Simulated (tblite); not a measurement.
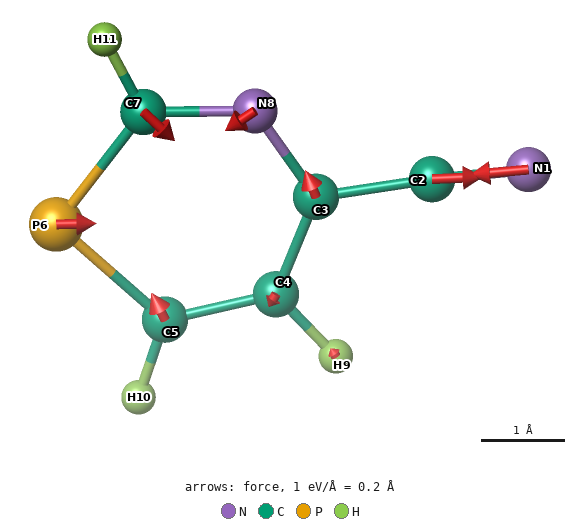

Starting geometry of C₅H₃N₂P with the computed forces as red arrows. A ball-and-stick model, seen at a tilt.

Method: GFN2-xTB geometry optimisation, gas phase in tblite 0.8.0. 

> Is this structure relaxed? If not, where do the atoms go?

It isn't relaxed: the largest force vector, on N1, is 3.59 eV/Å. The final displacements follow the starting forces only in part (cosine between the two patterns 0.60). The largest move after the best rigid fit is that of C7, 0.089 Å. Largest moves by element: C 0.089 Å, H 0.086 Å, P 0.060 Å, N 0.041 Å. Among the contacts that change: C5–P6 1.837 → 1.741 Å, P6–C7 1.834 → 1.755 Å, C7–N8 1.355 → 1.303 Å, C3–N8 1.372 → 1.330 Å. Bond angles that change, for instance: P6–C7–N8 125.6° → 128.6°, C2–C3–N8 113.8° → 116.4°, C4–C5–H10 120.7° → 118.4°. The energy falls by 0.417 eV in 17 geometry steps.
